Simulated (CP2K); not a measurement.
# AM1 run of CH5O2Si (SMILES [CH2][SiH](O)O)

Aim: the energy difference between two shapes of CH5O2Si at AM1, from 2 runs. 

The results are computed with CP2K 2026.2.

3 further runs of the same task are left out: 1 for a known fault of the program, 2 that didn't finish.

**1. Starting point**

CH5O2Si has 9 atoms, charge 0, and is taken as a doublet. SMILES: `[CH2][SiH](O)O`. Geometry: relaxed at GFN2-xTB. This is one conformer, not always the lowest.

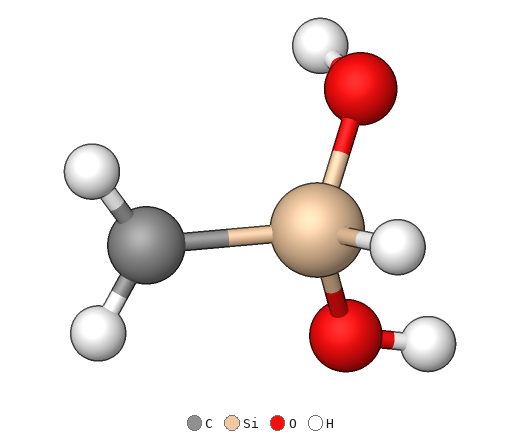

Viewed from a chosen angle; carbon grey, silicon light orange, oxygen red, hydrogen white.

**2. Energy and gradient at AM1**

Input file job.inp:

```
&GLOBAL
 PROJECT_NAME job
 RUN_TYPE ENERGY_FORCE
 PRINT_LEVEL MEDIUM
&END
&FORCE_EVAL
 METHOD Quickstep
 &DFT
  MULTIPLICITY 2
  UNRESTRICTED_KOHN_SHAM T
  &QS
   METHOD AM1
   EPS_DEFAULT 1.0E-10
   &SE
    &COULOMB
     CUTOFF [angstrom] 50
     RC_RANGE [angstrom] 0
    &END
    &EXCHANGE
     CUTOFF [angstrom] 50
     RC_RANGE [angstrom] 0
    &END
   &END
  &END
  &POISSON
   PERIODIC NONE
   POISSON_SOLVER ANALYTIC
  &END
  &SCF
   SCF_GUESS ATOMIC
   EPS_SCF 1.0E-07
   MAX_SCF 40
   &OT
    MINIMIZER DIIS
    PRECONDITIONER FULL_ALL
   &END
   &OUTER_SCF
    EPS_SCF 1.0E-07
    MAX_SCF 10
   &END
  &END
  &PRINT
   &MOMENTS
    PERIODIC F
    REFERENCE COM
    MAX_MOMENT 1
   &END
   &MO_CUBES
    NLUMO 1
    NHOMO -1
    WRITE_CUBE F
   &END
   &HIRSHFELD OFF
   &END
  &END
 &END
 &SUBSYS
  &CELL
   ABC 15.8 14.9 16.5
   PERIODIC NONE
  &END
  &COORD
   C     -0.912650     0.222030    -1.174590
   Si     0.214500     0.293380     0.288560
   O      1.689390    -0.352060     0.012370
   O     -0.619740    -0.499420     1.448120
   H     -1.980950     0.213100    -1.071230
   H     -0.555430     0.368830    -2.178290
   H      0.611440     1.626700     0.732350
   H      1.784690    -1.223830    -0.362330
   H     -0.231260    -0.648730     2.305040
  &END
  &TOPOLOGY
   &CENTER_COORDINATES
   &END
  &END
 &END
 &PRINT
  &FORCES ON
  &END
 &END
&END
```

On the command line:

```
OMP_NUM_THREADS=1 cp2k.psmp -i job.inp -o job.out
```

Standard output:

```text
CP2K| version string:                                       CP2K version 2026.2
[...]
 GLOBAL| Method name                                                        CP2K
[...]
 GLOBAL| Run type                                                   ENERGY_FORCE
[...]
                             - Atoms:                                          9
[...]
                             - Spherical basis functions:                     21
[...]
 Number of electrons:                                                         13
[...]
     1 OT DIIS     0.15E+00    0.0     0.19672442       -29.2761142042 -2.93E+01
[...]
     8 OT DIIS     0.15E+00    0.0     0.00000005       -33.8915608272 -7.12E-12
  *** SCF run converged in     8 steps ***
  Core-core repulsion energy [eV]:                           1510.44691275642390
  Core Hamiltonian energy [eV]:                             -1531.37104560404896
  Two-electron integral energy [eV]:                        -1802.62427663635913
  Electronic energy [eV]:                                   -2432.68318392222864
  Total energy [eV]:                                         -922.23627116580474
  Atomic reference energy [eV]:                               917.57166393234070
  Heat of formation [kcal/mol]:                              -107.56840674694507
[...]
 SE_DIPOLE| Moment [Debye]         -0.11608952       0.58405396      -0.00722701
 SE_DIPOLE| Derivative [a.u.]       0.00000000       0.00000000       0.00000000
 *** WARNING in qs_scf_post_se.F:140 :: Printing of MO cube files not ***
 *** implemented for Semi-Empirical method.                           ***
 ENERGY| Total FORCE_EVAL ( QS ) energy [hartree]            -33.891560827165407
 FORCES| Atomic forces [hartree/bohr]
 FORCES|   Atom     x               y               z               |f|
 FORCES|      1  2.56321765E-02  1.19655712E-02  2.93018481E-02   4.07281434E-02
 FORCES|      2 -4.83392502E-02  7.71466303E-02 -6.83001704E-02   1.13812121E-01
 FORCES|      3  7.39296110E-02 -4.37348808E-02 -1.44909467E-02   8.71109334E-02
 FORCES|      4 -3.64428816E-02 -4.50532218E-02  6.57127303E-02   8.76130090E-02
 FORCES|      5 -1.22183837E-02 -3.55287921E-03  1.88634416E-03   1.28635199E-02
 FORCES|      6  4.08469272E-03 -1.66051121E-03 -1.05452755E-02   1.14299977E-02
 FORCES|      7 -4.85328212E-03  8.33978624E-04 -3.18599872E-03   5.86519016E-03
 FORCES|      8  1.63054756E-03  3.82905245E-03  1.27906625E-03   4.35388774E-03
 FORCES|      9 -3.42323020E-03  2.26260407E-04 -1.65759756E-03   3.81016121E-03
 FORCES| Sum    -1.43982049E-15 -3.33066907E-16 -9.15933995E-16
 FORCES| Total atomic force                                       1.73866376E-15
[...]
```

It took 1.6 s on 1 thread of Arm Neoverse N1, shared host; peak memory 0.14 GiB.

**3. The distorted shape, same level**

Input file job.inp:

```
&GLOBAL
    PROJECT job
    RUN_TYPE ENERGY_FORCE
    PRINT_LEVEL MEDIUM
&END
&FORCE_EVAL
    METHOD QUICKSTEP
    &DFT
        MULTIPLICITY 2
        SPIN_POLARIZED T
        &QS
            METHOD AM1
            EPS_DEFAULT 1.0E-10
            &SE
                &COULOMB
                    CUTOFF [angstrom] 50
                    RC_RANGE [angstrom] 0
                &END
                &EXCHANGE
                    CUTOFF [angstrom] 50
                    RC_RANGE [angstrom] 0
                &END
            &END
        &END
        ! isolated system
        &POISSON
            PERIODIC NONE
            POISSON_SOLVER ANALYTIC
        &END
        ! self-consistent field
        &SCF
            SCF_GUESS ATOMIC
            EPS_SCF 1.0E-07
            MAX_SCF 40
            &OT
                MINIMIZER DIIS
                PRECONDITIONER FULL_ALL
            &END
            &OUTER_SCF
                EPS_SCF 1.0E-07
                MAX_SCF 10
            &END
        &END
        &PRINT
            &MOMENTS
                PERIODIC F
                REFERENCE COM
                MAX_MOMENT 1
            &END
            &MO_CUBES
                NLUMO 1
                NHOMO -1
                WRITE_CUBE F
            &END
            &HIRSHFELD OFF
            &END
        &END
    &END
    &SUBSYS
        ! box in angstrom
        &CELL
            ABC 15.8 14.9 16.5
            PERIODIC NONE
        &END
        &COORD
            C     -0.923501     0.182588    -1.147019
            Si     0.234966     0.258345     0.307060
            O      1.700917    -0.347541     0.026548
            O     -0.609596    -0.495655     1.441183
            H     -1.981109     0.225554    -1.060734
            H     -0.593341     0.389167    -2.195403
            H      0.639593     1.611663     0.721368
            H      1.782613    -1.238638    -0.379435
            H     -0.217542    -0.632457     2.290362
        &END
        &TOPOLOGY
            &CENTER_COORDINATES
            &END
        &END
    &END
    &PRINT
        &FORCES ON
        &END
    &END
&END
```

On the command line:

```
OMP_NUM_THREADS=1 cp2k.psmp -i job.inp > job.out 2>&1
```

Standard output:

```text
CP2K| version string:                                       CP2K version 2026.2
[...]
 GLOBAL| Method name                                                        CP2K
[...]
 GLOBAL| Run type                                                   ENERGY_FORCE
[...]
                             - Atoms:                                          9
[...]
                             - Spherical basis functions:                     21
[...]
 Number of electrons:                                                         13
[...]
     1 OT DIIS     0.15E+00    0.0     0.19516050       -29.2891618957 -2.93E+01
[...]
     8 OT DIIS     0.15E+00    0.0     0.00000005       -33.8769477472 -6.86E-12
  *** SCF run converged in     8 steps ***
  Core-core repulsion energy [eV]:                           1514.84020033548404
  Core Hamiltonian energy [eV]:                             -1530.46477797759349
  Two-electron integral energy [eV]:                        -1812.42810278884099
  Electronic energy [eV]:                                   -2436.67882937201375
  Total energy [eV]:                                         -921.83862903652982
  Atomic reference energy [eV]:                               917.57166393234070
  Heat of formation [kcal/mol]:                               -98.39856067829744
[...]
 SE_DIPOLE| Moment [Debye]         -0.20902496       0.73011408      -0.09714032
 SE_DIPOLE| Derivative [a.u.]       0.00000000       0.00000000       0.00000000
 *** WARNING in qs_scf_post_se.F:140 :: Printing of MO cube files not ***
 *** implemented for Semi-Empirical method.                           ***
 ENERGY| Total FORCE_EVAL ( QS ) energy [hartree]            -33.876947747163079
 FORCES| Atomic forces [hartree/bohr]
 FORCES|   Atom     x               y               z               |f|
 FORCES|      1  4.15986675E-02  2.03014273E-02  5.83614476E-04   4.62918750E-02
 FORCES|      2 -5.44053419E-02  1.02226689E-01 -8.95091274E-02   1.46362977E-01
 FORCES|      3  9.29098876E-02 -7.29061153E-02 -2.85853595E-02   1.21509965E-01
 FORCES|      4 -5.15219920E-02 -5.61091926E-02  8.23863475E-02   1.12206361E-01
 FORCES|      5 -2.02648270E-02 -4.76256220E-03  5.63180547E-03   2.15653065E-02
 FORCES|      6 -8.72734917E-04 -7.52720638E-03  1.55648949E-02   1.73114544E-02
 FORCES|      7 -6.66165318E-03 -1.86878064E-03 -3.34620796E-03   7.68551052E-03
 FORCES|      8  2.42478954E-03  2.32393402E-02  1.04191617E-02   2.55833045E-02
 FORCES|      9 -3.20679557E-03 -2.59359960E-03  6.85487073E-03   7.99997184E-03
 FORCES| Sum    -1.31838984E-16 -1.87350135E-16 -4.44089210E-16
 FORCES| Total atomic force                                       4.99696725E-16
[...]
```

Run time: 1.5 s. Hardware: 1 thread of Arm Neoverse N1, shared host; peak memory 0.14 GiB.

**4. What came out**

At AM1:

```
                                                  quantity            value
                                 first shape: total energy     -33.89156 Eh
                                first shape: dipole moment           0.60 D
    first shape: heat of formation at this unrelaxed shape  -107.6 kcal/mol
                     first shape: largest force on an atom       5.852 eV/Å
                             distorted shape: total energy     -33.87695 Eh
                            distorted shape: dipole moment           0.77 D
distorted shape: heat of formation at this unrelaxed shape   -98.4 kcal/mol
                 distorted shape: largest force on an atom       7.526 eV/Å
                    energy change with the atoms displaced         0.398 eV
```

**Reading.** With the atoms displaced the energy rises by 0.40 eV (9.2 kcal/mol). The first shape isn't relaxed at this level, so the change isn't measured from a minimum. The largest force (first shape) is 5.85 eV/Å: the shape isn't a stationary point for this species at this level.
